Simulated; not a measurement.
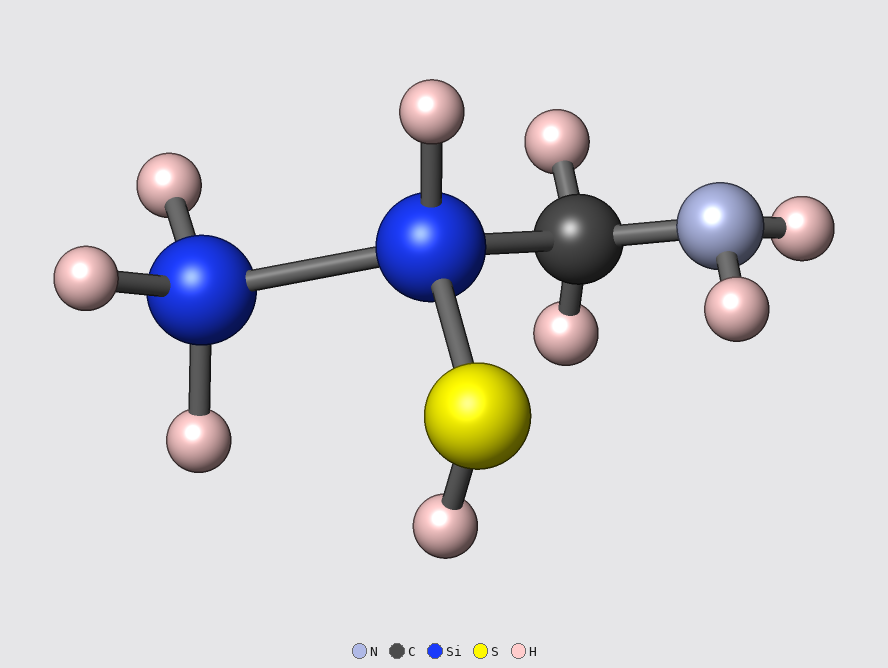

Source: calculation with the program.

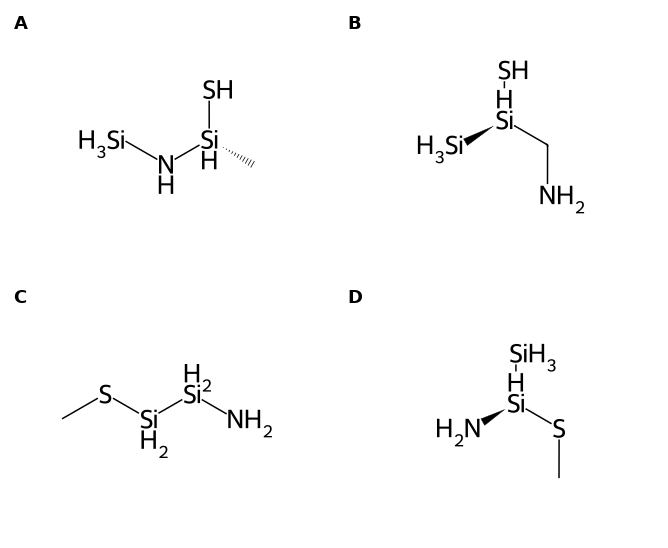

Which structural formula matches the 3D model?

B, `NC[Si@@H]([SiH3])S`.

Cost: 4 timed runs behind this needed 25 to 92 s of wall time each, on 2 threads of AMD EPYC 7R13, plus one NVIDIA H100 GPU for 2 of the runs. Shared hosts and GPUs; development build.
